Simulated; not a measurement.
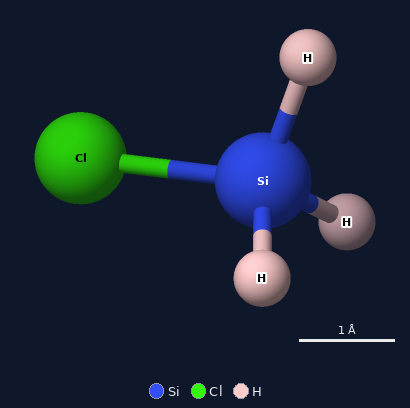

Figure 1. The input geometry (ball-and-stick view, seen at a tilt). Bond lengths as drawn: Cl–Si 2.07 Å and H–Si 1.48 Å.

Run report: SiH3Cl, molecular dynamics (part 1 of 4)

The run: molecular dynamics of SiH3Cl. Method and program: RKS CAM-B3LYP-D4/def2-SVP.

It belongs to a series of runs on one base structure; here: dynamics from the start.

### The program's output
```
Engine: dft, aarch64-unknown-linux-gnu
Functional definition: CAM-B3LYP
  parameter alpha = 0.19
  parameter beta = 0.46
  parameter omega = 0.33/bohr
  parameter ac = 0.81
  exchange = (1 - alpha - beta)*b88_x + beta*b88_x_sr(omega) + alpha*exact_x + beta*exact_x_lr(omega)
  correlation = (1 - ac)*vwn5_c + ac*lyp_c
511 factors; integrals over basis functions are off by at most 1.5e-4 eV
204 factors; integrals over basis functions are off by at most 1.2e-6 eV
mean field evaluation 1: about -20443.8249 eV, gradient 9.2e0 eV
mean field evaluation 2: about -20443.9619 eV, gradient 6.1e0 eV
mean field evaluation 4: about -20444.0557 eV, gradient 5.4e-2 eV
mean field evaluation 8: about -20444.0558 eV, gradient 7.5e-4 eV
mean field -20444.05577515 eV, -751.3051922579 hartree, gradient 9.3e-6 eV, S^2 0.000000; 0 other end points of the search recorded, 0 dependent functions left out
the calculation of the forces begins
reference -20444.05587246 eV, -751.3051958340 hartree; 17, 17 occupied and 34, 34 virtual orbitals, 511 factors
md step     0: t =     0.00 fs  T =   200.0 K  F+E_penalty+E_count = -20444.11892455 eV  E_kin = 0.077556 eV  conserved = -20444.04136855 eV  (22 SCF iters)
these checks for a lower state are left out or cut short: starts, cluster_reference, orbital_swaps, neighbouring_geometries, increment
511 factors; integrals over basis functions are off by at most 1.5e-4 eV
204 factors; integrals over basis functions are off by at most 1.2e-6 eV
mean field evaluation 16: about -20444.0547 eV, gradient 2.0e-4 eV
mean field -20444.05471607 eV, -751.3051533376 hartree, gradient 1.3e-5 eV, S^2 0.000000; 0 other end points of the search recorded, 0 dependent functions left out
the calculation of the forces begins
reference -20444.05481338 eV, -751.3051569137 hartree; 17, 17 occupied and 34, 34 virtual orbitals, 511 factors
md step     1: t =     0.50 fs  T =   197.3 K  F+E_penalty+E_count = -20444.11787787 eV  E_kin = 0.076518 eV  conserved = -20444.04136016 eV  (20 SCF iters)
[... from here on the SCF iterations and repeated set-up lines of each step are left out, up to the last step ...]
md step     2: t =     1.00 fs  T =   189.5 K  F+E_penalty+E_count = -20444.11480525 eV  E_kin = 0.073466 eV  conserved = -20444.04133888 eV  (21 SCF iters)
md step     3: t =     1.50 fs  T =   177.2 K  F+E_penalty+E_count = -20444.11003894 eV  E_kin = 0.068731 eV  conserved = -20444.04130841 eV  (20 SCF iters)
md step     4: t =     2.00 fs  T =   161.9 K  F+E_penalty+E_count = -20444.10405921 eV  E_kin = 0.062785 eV  conserved = -20444.04127385 eV  (20 SCF iters)
md step     5: t =     2.50 fs  T =   144.9 K  F+E_penalty+E_count = -20444.09741957 eV  E_kin = 0.056181 eV  conserved = -20444.04123897 eV  (20 SCF iters)
md step     6: t =     3.00 fs  T =   127.6 K  F+E_penalty+E_count = -20444.09067401 eV  E_kin = 0.049466 eV  conserved = -20444.04120850 eV  (20 SCF iters)
md step     7: t =     3.50 fs  T =   111.2 K  F+E_penalty+E_count = -20444.08430671 eV  E_kin = 0.043121 eV  conserved = -20444.04118582 eV  (17 SCF iters)
md step     8: t =     4.00 fs  T =    96.7 K  F+E_penalty+E_count = -20444.07867900 eV  E_kin = 0.037506 eV  conserved = -20444.04117302 eV  (17 SCF iters)
md step     9: t =     4.50 fs  T =    84.6 K  F+E_penalty+E_count = -20444.07399563 eV  E_kin = 0.032825 eV  conserved = -20444.04117075 eV  (18 SCF iters)
md step    10: t =     5.00 fs  T =    75.1 K  F+E_penalty+E_count = -20444.07029357 eV  E_kin = 0.029115 eV  conserved = -20444.04117828 eV  (17 SCF iters)
md step    11: t =     5.50 fs  T =    67.7 K  F+E_penalty+E_count = -20444.06745442 eV  E_kin = 0.026261 eV  conserved = -20444.04119349 eV  (17 SCF iters)
md step    12: t =     6.00 fs  T =    62.0 K  F+E_penalty+E_count = -20444.06523866 eV  E_kin = 0.024026 eV  conserved = -20444.04121253 eV  (19 SCF iters)
md step    13: t =     6.50 fs  T =    57.0 K  F+E_penalty+E_count = -20444.06334177 eV  E_kin = 0.022110 eV  conserved = -20444.04123211 eV  (19 SCF iters)
md step    14: t =     7.00 fs  T =    52.1 K  F+E_penalty+E_count = -20444.06145886 eV  E_kin = 0.020212 eV  conserved = -20444.04124727 eV  (20 SCF iters)
md step    15: t =     7.50 fs  T =    46.7 K  F+E_penalty+E_count = -20444.05935844 eV  E_kin = 0.018105 eV  conserved = -20444.04125391 eV  (20 SCF iters)
md step    16: t =     8.00 fs  T =    40.5 K  F+E_penalty+E_count = -20444.05694608 eV  E_kin = 0.015697 eV  conserved = -20444.04124923 eV  (20 SCF iters)
md step    17: t =     8.50 fs  T =    33.7 K  F+E_penalty+E_count = -20444.05430731 eV  E_kin = 0.013075 eV  conserved = -20444.04123254 eV  (20 SCF iters)
md step    18: t =     9.00 fs  T =    27.1 K  F+E_penalty+E_count = -20444.05171634 eV  E_kin = 0.010511 eV  conserved = -20444.04120577 eV  (19 SCF iters)
md step    19: t =     9.50 fs  T =    21.7 K  F+E_penalty+E_count = -20444.04960314 eV  E_kin = 0.008429 eV  conserved = -20444.04117375 eV  (17 SCF iters)
md step    20: t =    10.00 fs  T =    18.9 K  F+E_penalty+E_count = -20444.04847832 eV  E_kin = 0.007335 eV  conserved = -20444.04114294 eV  (17 SCF iters)
md step    21: t =    10.50 fs  T =    19.9 K  F+E_penalty+E_count = -20444.04882924 eV  E_kin = 0.007709 eV  conserved = -20444.04112064 eV  (17 SCF iters)
md step    22: t =    11.00 fs  T =    25.5 K  F+E_penalty+E_count = -20444.05100732 eV  E_kin = 0.009895 eV  conserved = -20444.04111276 eV  (17 SCF iters)
md step    23: t =    11.50 fs  T =    36.1 K  F+E_penalty+E_count = -20444.05513543 eV  E_kin = 0.014013 eV  conserved = -20444.04112247 eV  (21 SCF iters)
md step    24: t =    12.00 fs  T =    51.3 K  F+E_penalty+E_count = -20444.06105889 eV  E_kin = 0.019910 eV  conserved = -20444.04114924 eV  (17 SCF iters)
md step    25: t =    12.50 fs  T =    70.1 K  F+E_penalty+E_count = -20444.06835446 eV  E_kin = 0.027166 eV  conserved = -20444.04118889 eV  (17 SCF iters)
md step    26: t =    13.00 fs  T =    90.7 K  F+E_penalty+E_count = -20444.07639558 eV  E_kin = 0.035161 eV  conserved = -20444.04123467 eV  (19 SCF iters)
md step    27: t =    13.50 fs  T =   111.3 K  F+E_penalty+E_count = -20444.08445778 eV  E_kin = 0.043179 eV  conserved = -20444.04127906 eV  (19 SCF iters)
md step    28: t =    14.00 fs  T =   130.3 K  F+E_penalty+E_count = -20444.09183767 eV  E_kin = 0.050523 eV  conserved = -20444.04131503 eV  (20 SCF iters)
md step    29: t =    14.50 fs  T =   146.0 K  F+E_penalty+E_count = -20444.09796110 eV  E_kin = 0.056623 eV  conserved = -20444.04133806 eV  (20 SCF iters)
md step    30: t =    15.00 fs  T =   157.6 K  F+E_penalty+E_count = -20444.10245742 eV  E_kin = 0.061111 eV  conserved = -20444.04134622 eV  (20 SCF iters)
md step    31: t =    15.50 fs  T =   164.7 K  F+E_penalty+E_count = -20444.10519172 eV  E_kin = 0.063852 eV  conserved = -20444.04134021 eV  (20 SCF iters)
md step    32: t =    16.00 fs  T =   167.4 K  F+E_penalty+E_count = -20444.10625474 eV  E_kin = 0.064932 eV  conserved = -20444.04132292 eV  (20 SCF iters)
md step    33: t =    16.50 fs  T =   166.6 K  F+E_penalty+E_count = -20444.10591859 eV  E_kin = 0.064620 eV  conserved = -20444.04129853 eV  (20 SCF iters)
md step    34: t =    17.00 fs  T =   163.2 K  F+E_penalty+E_count = -20444.10457109 eV  E_kin = 0.063299 eV  conserved = -20444.04127220 eV  (20 SCF iters)
md step    35: t =    17.50 fs  T =   158.3 K  F+E_penalty+E_count = -20444.10263910 eV  E_kin = 0.061392 eV  conserved = -20444.04124750 eV  (20 SCF iters)
md step    36: t =    18.00 fs  T =   152.9 K  F+E_penalty+E_count = -20444.10051914 eV  E_kin = 0.059291 eV  conserved = -20444.04122860 eV  (20 SCF iters)
md step    37: t =    18.50 fs  T =   147.8 K  F+E_penalty+E_count = -20444.09851524 eV  E_kin = 0.057297 eV  conserved = -20444.04121812 eV  (20 SCF iters)
md step    38: t =    19.00 fs  T =   143.3 K  F+E_penalty+E_count = -20444.09679742 eV  E_kin = 0.055580 eV  conserved = -20444.04121727 eV  (20 SCF iters)
md step    39: t =    19.50 fs  T =   139.7 K  F+E_penalty+E_count = -20444.09538167 eV  E_kin = 0.054156 eV  conserved = -20444.04122582 eV  (19 SCF iters)
md step    40: t =    20.00 fs  T =   136.4 K  F+E_penalty+E_count = -20444.09413407 eV  E_kin = 0.052892 eV  conserved = -20444.04124205 eV  (20 SCF iters)
md step    41: t =    20.50 fs  T =   132.9 K  F+E_penalty+E_count = -20444.09279839 eV  E_kin = 0.051536 eV  conserved = -20444.04126241 eV  (19 SCF iters)
md step    42: t =    21.00 fs  T =   128.3 K  F+E_penalty+E_count = -20444.09104793 eV  E_kin = 0.049764 eV  conserved = -20444.04128369 eV  (20 SCF iters)
md step    43: t =    21.50 fs  T =   121.8 K  F+E_penalty+E_count = -20444.08854957 eV  E_kin = 0.047249 eV  conserved = -20444.04130068 eV  (20 SCF iters)
md step    44: t =    22.00 fs  T =   112.8 K  F+E_penalty+E_count = -20444.08504126 eV  E_kin = 0.043733 eV  conserved = -20444.04130876 eV  (20 SCF iters)
md step    45: t =    22.50 fs  T =   100.8 K  F+E_penalty+E_count = -20444.08040460 eV  E_kin = 0.039100 eV  conserved = -20444.04130429 eV  (21 SCF iters)
md step    46: t =    23.00 fs  T =    86.2 K  F+E_penalty+E_count = -20444.07472096 eV  E_kin = 0.033435 eV  conserved = -20444.04128561 eV  (20 SCF iters)
md step    47: t =    23.50 fs  T =    69.7 K  F+E_penalty+E_count = -20444.06829648 eV  E_kin = 0.027043 eV  conserved = -20444.04125363 eV  (20 SCF iters)
md step    48: t =    24.00 fs  T =    52.7 K  F+E_penalty+E_count = -20444.06164479 eV  E_kin = 0.020432 eV  conserved = -20444.04121244 eV  (19 SCF iters)
md step    49: t =    24.50 fs  T =    36.8 K  F+E_penalty+E_count = -20444.05542310 eV  E_kin = 0.014255 eV  conserved = -20444.04116848 eV  (17 SCF iters)
md step    50: t =    25.00 fs  T =    23.7 K  F+E_penalty+E_count = -20444.05032990 eV  E_kin = 0.009200 eV  conserved = -20444.04112954 eV  (17 SCF iters)
md step    51: t =    25.50 fs  T =    15.2 K  F+E_penalty+E_count = -20444.04698238 eV  E_kin = 0.005880 eV  conserved = -20444.04110288 eV  (17 SCF iters)
md step    52: t =    26.00 fs  T =    12.1 K  F+E_penalty+E_count = -20444.04580129 eV  E_kin = 0.004707 eV  conserved = -20444.04109382 eV  (17 SCF iters)
md step    53: t =    26.50 fs  T =    15.0 K  F+E_penalty+E_count = -20444.04693015 eV  E_kin = 0.005826 eV  conserved = -20444.04110389 eV  (17 SCF iters)
md step    54: t =    27.00 fs  T =    23.4 K  F+E_penalty+E_count = -20444.05021029 eV  E_kin = 0.009079 eV  conserved = -20444.04113081 eV  (17 SCF iters)
md step    55: t =    27.50 fs  T =    36.2 K  F+E_penalty+E_count = -20444.05521634 eV  E_kin = 0.014047 eV  conserved = -20444.04116908 eV  (17 SCF iters)
md step    56: t =    28.00 fs  T =    51.9 K  F+E_penalty+E_count = -20444.06134222 eV  E_kin = 0.020131 eV  conserved = -20444.04121148 eV  (17 SCF iters)
md step    57: t =    28.50 fs  T =    68.8 K  F+E_penalty+E_count = -20444.06791482 eV  E_kin = 0.026664 eV  conserved = -20444.04125063 eV  (19 SCF iters)
md step    58: t =    29.00 fs  T =    85.2 K  F+E_penalty+E_count = -20444.07430891 eV  E_kin = 0.033028 eV  conserved = -20444.04128065 eV  (20 SCF iters)
md step    59: t =    29.50 fs  T =    99.9 K  F+E_penalty+E_count = -20444.08003935 eV  E_kin = 0.038741 eV  conserved = -20444.04129830 eV  (20 SCF iters)
md step    60: t =    30.00 fs  T =   112.2 K  F+E_penalty+E_count = -20444.08481569 eV  E_kin = 0.043513 eV  conserved = -20444.04130286 eV  (20 SCF iters)
md step    61: t =    30.50 fs  T =   121.9 K  F+E_penalty+E_count = -20444.08855537 eV  E_kin = 0.047259 eV  conserved = -20444.04129593 eV  (20 SCF iters)
md step    62: t =    31.00 fs  T =   129.1 K  F+E_penalty+E_count = -20444.09135964 eV  E_kin = 0.050079 eV  conserved = -20444.04128082 eV  (20 SCF iters)
md step    63: t =    31.50 fs  T =   134.6 K  F+E_penalty+E_count = -20444.09346283 eV  E_kin = 0.052201 eV  conserved = -20444.04126216 eV  (21 SCF iters)
md step    64: t =    32.00 fs  T =   139.1 K  F+E_penalty+E_count = -20444.09516446 eV  E_kin = 0.053921 eV  conserved = -20444.04124331 eV  (19 SCF iters)
md step    65: t =    32.50 fs  T =   143.2 K  F+E_penalty+E_count = -20444.09676289 eV  E_kin = 0.055534 eV  conserved = -20444.04122864 eV  (19 SCF iters)
md step    66: t =    33.00 fs  T =   147.7 K  F+E_penalty+E_count = -20444.09849097 eV  E_kin = 0.057270 eV  conserved = -20444.04122110 eV  (20 SCF iters)
md step    67: t =    33.50 fs  T =   152.8 K  F+E_penalty+E_count = -20444.10046845 eV  E_kin = 0.059246 eV  conserved = -20444.04122246 eV  (19 SCF iters)
md step    68: t =    34.00 fs  T =   158.4 K  F+E_penalty+E_count = -20444.10267325 eV  E_kin = 0.061440 eV  conserved = -20444.04123309 eV  (20 SCF iters)
md step    69: t =    34.50 fs  T =   164.2 K  F+E_penalty+E_count = -20444.10493537 eV  E_kin = 0.063683 eV  conserved = -20444.04125192 eV  (19 SCF iters)
md step    70: t =    35.00 fs  T =   169.4 K  F+E_penalty+E_count = -20444.10695388 eV  E_kin = 0.065678 eV  conserved = -20444.04127601 eV  (19 SCF iters)
md step    71: t =    35.50 fs  T =   172.9 K  F+E_penalty+E_count = -20444.10833924 eV  E_kin = 0.067037 eV  conserved = -20444.04130253 eV  (20 SCF iters)
md step    72: t =    36.00 fs  T =   173.7 K  F+E_penalty+E_count = -20444.10867047 eV  E_kin = 0.067344 eV  conserved = -20444.04132649 eV  (20 SCF iters)
md step    73: t =    36.50 fs  T =   170.8 K  F+E_penalty+E_count = -20444.10756973 eV  E_kin = 0.066227 eV  conserved = -20444.04134310 eV  (20 SCF iters)
md step    74: t =    37.00 fs  T =   163.6 K  F+E_penalty+E_count = -20444.10477792 eV  E_kin = 0.063430 eV  conserved = -20444.04134813 eV  (20 SCF iters)
md step    75: t =    37.50 fs  T =   151.8 K  F+E_penalty+E_count = -20444.10022080 eV  E_kin = 0.058882 eV  conserved = -20444.04133886 eV  (20 SCF iters)
md step    76: t =    38.00 fs  T =   136.0 K  F+E_penalty+E_count = -20444.09405102 eV  E_kin = 0.052736 eV  conserved = -20444.04131485 eV  (20 SCF iters)
md step    77: t =    38.50 fs  T =   117.0 K  F+E_penalty+E_count = -20444.08665324 eV  E_kin = 0.045375 eV  conserved = -20444.04127844 eV  (20 SCF iters)
md step    78: t =    39.00 fs  T =    96.4 K  F+E_penalty+E_count = -20444.07860556 eV  E_kin = 0.037371 eV  conserved = -20444.04123484 eV  (21 SCF iters)
md step    79: t =    39.50 fs  T =    75.8 K  F+E_penalty+E_count = -20444.07059848 eV  E_kin = 0.029408 eV  conserved = -20444.04119093 eV  (19 SCF iters)
md step    80: t =    40.00 fs  T =    57.2 K  F+E_penalty+E_count = -20444.06332587 eV  E_kin = 0.022172 eV  conserved = -20444.04115401 eV  (17 SCF iters)
md step    81: t =    40.50 fs  T =    41.9 K  F+E_penalty+E_count = -20444.05737035 eV  E_kin = 0.016240 eV  conserved = -20444.04113023 eV  (17 SCF iters)
md step    82: t =    41.00 fs  T =    30.9 K  F+E_penalty+E_count = -20444.05310860 eV  E_kin = 0.011986 eV  conserved = -20444.04112273 eV  (17 SCF iters)
md step    83: t =    41.50 fs  T =    24.6 K  F+E_penalty+E_count = -20444.05066073 eV  E_kin = 0.009529 eV  conserved = -20444.04113126 eV  (17 SCF iters)
md step    84: t =    42.00 fs  T =    22.5 K  F+E_penalty+E_count = -20444.04989378 eV  E_kin = 0.008742 eV  conserved = -20444.04115228 eV  (17 SCF iters)
md step    85: t =    42.50 fs  T =    24.0 K  F+E_penalty+E_count = -20444.05047636 eV  E_kin = 0.009296 eV  conserved = -20444.04118004 eV  (17 SCF iters)
md step    86: t =    43.00 fs  T =    27.7 K  F+E_penalty+E_count = -20444.05196812 eV  E_kin = 0.010760 eV  conserved = -20444.04120821 eV  (17 SCF iters)
md step    87: t =    43.50 fs  T =    32.7 K  F+E_penalty+E_count = -20444.05392040 eV  E_kin = 0.012689 eV  conserved = -20444.04123108 eV  (17 SCF iters)
md step    88: t =    44.00 fs  T =    38.0 K  F+E_penalty+E_count = -20444.05596548 eV  E_kin = 0.014721 eV  conserved = -20444.04124475 eV  (19 SCF iters)
md step    89: t =    44.50 fs  T =    42.9 K  F+E_penalty+E_count = -20444.05787742 eV  E_kin = 0.016630 eV  conserved = -20444.04124785 eV  (19 SCF iters)
md step    90: t =    45.00 fs  T =    47.3 K  F+E_penalty+E_count = -20444.05959637 eV  E_kin = 0.018355 eV  conserved = -20444.04124120 eV  (21 SCF iters)
md step    91: t =    45.50 fs  T =    51.6 K  F+E_penalty+E_count = -20444.06121792 eV  E_kin = 0.019991 eV  conserved = -20444.04122734 eV  (19 SCF iters)
md step    92: t =    46.00 fs  T =    56.1 K  F+E_penalty+E_count = -20444.06295480 eV  E_kin = 0.021745 eV  conserved = -20444.04121029 eV  (19 SCF iters)
md step    93: t =    46.50 fs  T =    61.6 K  F+E_penalty+E_count = -20444.06507881 eV  E_kin = 0.023886 eV  conserved = -20444.04119316 eV  (17 SCF iters)
md step    94: t =    47.00 fs  T =    68.8 K  F+E_penalty+E_count = -20444.06786053 eV  E_kin = 0.026680 eV  conserved = -20444.04118012 eV  (17 SCF iters)
md step    95: t =    47.50 fs  T =    78.2 K  F+E_penalty+E_count = -20444.07150748 eV  E_kin = 0.030333 eV  conserved = -20444.04117418 eV  (17 SCF iters)
md step    96: t =    48.00 fs  T =    90.1 K  F+E_penalty+E_count = -20444.07611539 eV  E_kin = 0.034938 eV  conserved = -20444.04117736 eV  (17 SCF iters)
md step    97: t =    48.50 fs  T =   104.3 K  F+E_penalty+E_count = -20444.08163547 eV  E_kin = 0.040445 eV  conserved = -20444.04119045 eV  (17 SCF iters)
md step    98: t =    49.00 fs  T =   120.3 K  F+E_penalty+E_count = -20444.08786181 eV  E_kin = 0.046649 eV  conserved = -20444.04121280 eV  (19 SCF iters)
md step    99: t =    49.50 fs  T =   137.2 K  F+E_penalty+E_count = -20444.09444090 eV  E_kin = 0.053198 eV  conserved = -20444.04124244 eV  (19 SCF iters)
md step   100: t =    50.00 fs  T =   153.8 K  F+E_penalty+E_count = -20444.10090297 eV  E_kin = 0.059627 eV  conserved = -20444.04127571 eV  (20 SCF iters)
md step   101: t =    50.50 fs  T =   168.7 K  F+E_penalty+E_count = -20444.10671599 eV  E_kin = 0.065407 eV  conserved = -20444.04130930 eV  (20 SCF iters)
md step   102: t =    51.00 fs  T =   180.5 K  F+E_penalty+E_count = -20444.11135063 eV  E_kin = 0.070013 eV  conserved = -20444.04133801 eV  (20 SCF iters)
md step   103: t =    51.50 fs  T =   188.3 K  F+E_penalty+E_count = -20444.11435711 eV  E_kin = 0.073000 eV  conserved = -20444.04135729 eV  (20 SCF iters)
md step   104: t =    52.00 fs  T =   191.0 K  F+E_penalty+E_count = -20444.11543635 eV  E_kin = 0.074073 eV  conserved = -20444.04136363 eV  (20 SCF iters)
md step   105: t =    52.50 fs  T =   188.6 K  F+E_penalty+E_count = -20444.11449432 eV  E_kin = 0.073139 eV  conserved = -20444.04135541 eV  (20 SCF iters)
md step   106: t =    53.00 fs  T =   181.4 K  F+E_penalty+E_count = -20444.11166632 eV  E_kin = 0.070333 eV  conserved = -20444.04133345 eV  (20 SCF iters)
md step   107: t =    53.50 fs  T =   170.2 K  F+E_penalty+E_count = -20444.10730199 eV  E_kin = 0.066001 eV  conserved = -20444.04130143 eV  (20 SCF iters)
md step   108: t =    54.00 fs  T =   156.4 K  F+E_penalty+E_count = -20444.10190841 eV  E_kin = 0.060643 eV  conserved = -20444.04126498 eV  (20 SCF iters)
md step   109: t =    54.50 fs  T =   141.4 K  F+E_penalty+E_count = -20444.09606102 eV  E_kin = 0.054830 eV  conserved = -20444.04123074 eV  (20 SCF iters)
md step   110: t =    55.00 fs  T =   126.6 K  F+E_penalty+E_count = -20444.09029984 eV  E_kin = 0.049095 eV  conserved = -20444.04120473 eV  (19 SCF iters)
md step   111: t =    55.50 fs  T =   113.1 K  F+E_penalty+E_count = -20444.08503556 eV  E_kin = 0.043845 eV  conserved = -20444.04119088 eV  (19 SCF iters)
md step   112: t =    56.00 fs  T =   101.3 K  F+E_penalty+E_count = -20444.08048843 eV  E_kin = 0.039298 eV  conserved = -20444.04118996 eV  (19 SCF iters)
md step   113: t =    56.50 fs  T =    91.5 K  F+E_penalty+E_count = -20444.07667480 eV  E_kin = 0.035475 eV  conserved = -20444.04119993 eV  (21 SCF iters)
md step   114: t =    57.00 fs  T =    83.1 K  F+E_penalty+E_count = -20444.07344128 eV  E_kin = 0.032225 eV  conserved = -20444.04121597 eV  (19 SCF iters)
md step   115: t =    57.50 fs  T =    75.6 K  F+E_penalty+E_count = -20444.07053651 eV  E_kin = 0.029304 eV  conserved = -20444.04123249 eV  (19 SCF iters)
md step   116: t =    58.00 fs  T =    68.2 K  F+E_penalty+E_count = -20444.06769799 eV  E_kin = 0.026453 eV  conserved = -20444.04124449 eV  (20 SCF iters)
md step   117: t =    58.50 fs  T =    60.6 K  F+E_penalty+E_count = -20444.06473244 eV  E_kin = 0.023484 eV  conserved = -20444.04124829 eV  (19 SCF iters)
md step   118: t =    59.00 fs  T =    52.4 K  F+E_penalty+E_count = -20444.06157308 eV  E_kin = 0.020331 eV  conserved = -20444.04124251 eV  (19 SCF iters)
md step   119: t =    59.50 fs  T =    44.0 K  F+E_penalty+E_count = -20444.05830315 eV  E_kin = 0.017075 eV  conserved = -20444.04122794 eV  (17 SCF iters)
md step   120: t =    60.00 fs  T =    35.9 K  F+E_penalty+E_count = -20444.05514621 eV  E_kin = 0.013939 eV  conserved = -20444.04120697 eV  (17 SCF iters)
md step   121: t =    60.50 fs  T =    29.0 K  F+E_penalty+E_count = -20444.05242914 eV  E_kin = 0.011246 eV  conserved = -20444.04118304 eV  (17 SCF iters)
md step   122: t =    61.00 fs  T =    24.2 K  F+E_penalty+E_count = -20444.05052780 eV  E_kin = 0.009367 eV  conserved = -20444.04116053 eV  (17 SCF iters)
md step   123: t =    61.50 fs  T =    22.3 K  F+E_penalty+E_count = -20444.04980336 eV  E_kin = 0.008661 eV  conserved = -20444.04114219 eV  (17 SCF iters)
md step   124: t =    62.00 fs  T =    24.3 K  F+E_penalty+E_count = -20444.05054584 eV  E_kin = 0.009414 eV  conserved = -20444.04113158 eV  (17 SCF iters)
md step   125: t =    62.50 fs  T =    30.4 K  F+E_penalty+E_count = -20444.05292290 eV  E_kin = 0.011792 eV  conserved = -20444.04113078 eV  (17 SCF iters)
```

The CAM-B3LYP-D4/def2-SVP dynamics run behind this (5 atoms in its input) needed 3.9 min (wall time) on one thread of Arm Neoverse V2, with a peak memory of 0.1 GiB. The command was `dft run input.yaml --threads 1 --pin off --max-ram 2048MiB --backend cpu --events-out ev --progress --plain --runs-dir out`. The host was shared, and the program was a development build.
